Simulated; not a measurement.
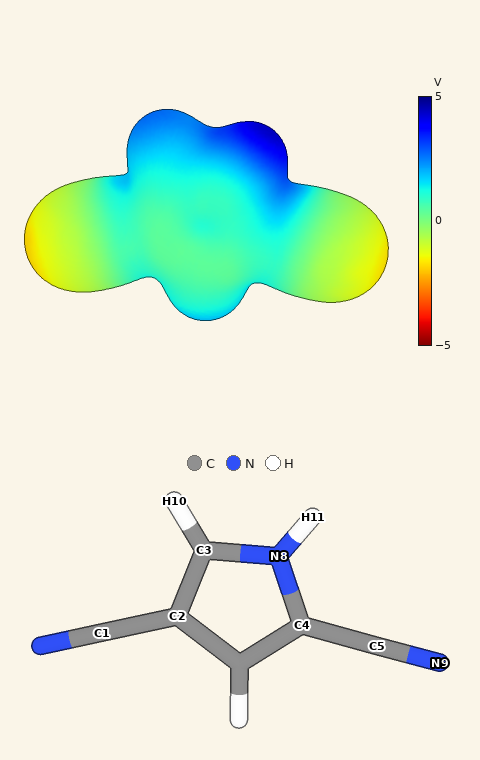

Figure 1: C6H3N3 (SMILES N#Cc1c[nH]c(C#N)c1). The molecular electrostatic potential painted on the density surface at 0.004 e/bohr³, seen at a tilt; the colour scale runs from red (negative) to blue (positive). The bare structure is drawn below in the same view.

Geometry: B3LYP-D3(BJ)/def2-SVP.

The calculation used isolated molecule in a Gaussian basis; Kohn-Sham density functional theory, functional PBE0.

Input

```
crystal:
  periodic: [false, false, false]
  atoms:
    - {symbol: C, position_ang: [-1.536732, 2.090694, 2.002487]}
    - {symbol: C, position_ang: [-0.815106, 1.011036, 1.418953]}
    - {symbol: C, position_ang: [-0.644261, 0.788987, 0.050818]}
    - {symbol: C, position_ang: [0.422294, -0.859900, 1.141777]}
    - {symbol: C, position_ang: [1.197732, -2.040398, 1.273456]}
    - {symbol: C, position_ang: [-0.137152, -0.037024, 2.108869]}
    - {symbol: N, position_ang: [-2.124721, 2.970334, 2.480570]}
    - {symbol: N, position_ang: [0.098435, -0.334432, -0.098663]}
    - {symbol: "N", position_ang: [1.833769, -3.008273, 1.367711]}
    - {symbol: H, position_ang: [-1.006761, 1.362320, -0.798359]}
    - {symbol: H, position_ang: [0.381204, -0.739576, -0.982949]}
    - {symbol: H, position_ang: [-0.067166, -0.172853, 3.184346]}
basis:
  gaussian: {orbitals: def2-SVPD}
hamiltonian: {xc: pbe0}
output: {forces: true, orbitals: {seedname: orbitals}}
```

Run with:

```sh
dft run input.yaml --threads 2 --pin off --max-ram 5220MiB --events-out events.jsonl --progress --plain --runs-dir runs
```

### Where is the surface potential most negative and most positive?

The most negative region (about −1.9 V) lies over N7, the most positive (about +4.2 V) over H11. N7 is a likely acceptor of a hydrogen bond.

The run behind this (12 atoms in its input) took 6 s of wall time on 2 threads of Intel Xeon Platinum 8488C (Sapphire Rapids). The host was shared with other jobs. The program was a development build.
